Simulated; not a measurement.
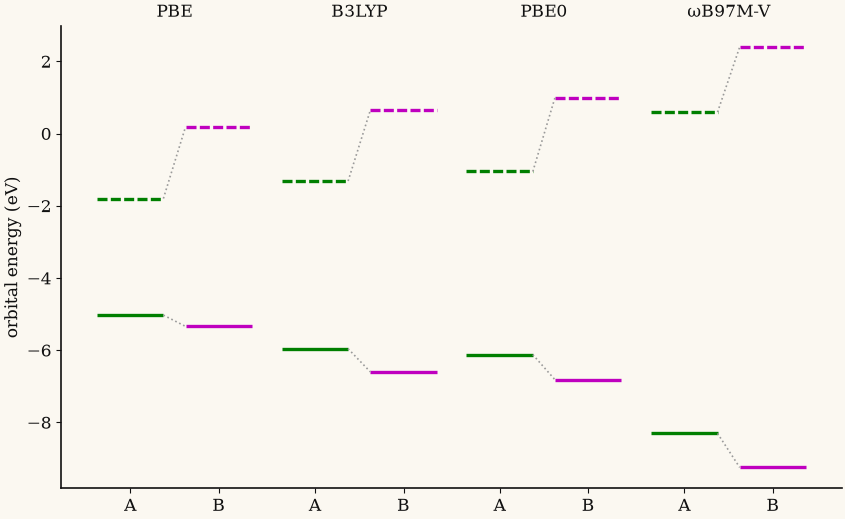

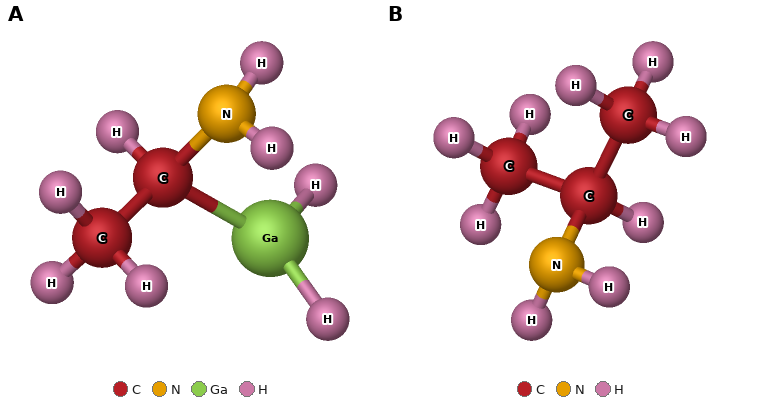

One change: A, C₂H₈GaN (SMILES C[C@@H](N)[GaH2]), becomes B, C₃H₉N (SMILES CC(C)N). GaH₂ on C is replaced by CH₃. HOMO (solid) and LUMO (dashed) computed in def2-TZVPP at PBE0-D4/def2-TZVP geometries, both minima by their frequencies, gas phase. Empty levels above zero depend strongly on the basis.

Q: What does the change do to HOMO and LUMO?

A: PBE: the HOMO falls by 0.31 eV, the LUMO rises by 1.99 eV, and the separation goes from 3.23 to 5.53 eV. B3LYP: the HOMO falls by 0.64 eV, the LUMO rises by 1.96 eV, and the separation goes from 4.65 to 7.24 eV. PBE0: the HOMO falls by 0.70 eV, the LUMO rises by 2.05 eV, and the separation goes from 5.07 to 7.82 eV. ωB97M-V: the HOMO falls by 0.94 eV, the LUMO rises by 1.80 eV, and the separation goes from 8.90 to 11.65 eV.

Q: Do the functionals agree on the effect?

A: They agree on the direction for both levels; the HOMO shift lies between −0.94 and −0.31 eV and the LUMO shift between 1.80 and 2.05 eV, while the separations themselves differ by up to 6.1 eV between functionals.
